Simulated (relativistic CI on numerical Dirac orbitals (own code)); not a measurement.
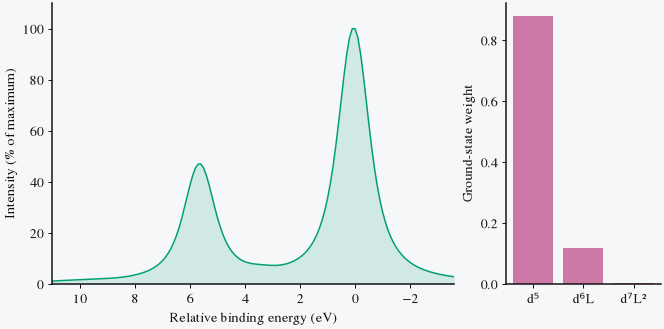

1s photoemission of nominal Mn²⁺ (d⁵) with Δ = 6.2, U_dd = 6.8, U_pd = 8.2, 10Dq = 0.2 (ligand 1.5), V(eg) = 1.85, V(t2g) = −0.82 eV, final-state hopping scaled by 1. Charge-transfer multiplet model of a cubic metal–ligand cluster, up to 2 ligand holes (L), atomic integrals computed for Dirac–Coulomb–Breit ions and scaled by 0.7, 20 K, Voigt broadening (Lorentzian 1.1 eV, Gaussian 0.6 eV). Energies are counted from the highest peak in the lower part of the range.

> What does the figure show?

The main maxima lie at 0.0 eV (100) and 5.6 eV (47), heights in % of the largest. The ground state is 88 % d⁵ and 12 % d⁶L, with 5.12 d electrons and S = 2.50.
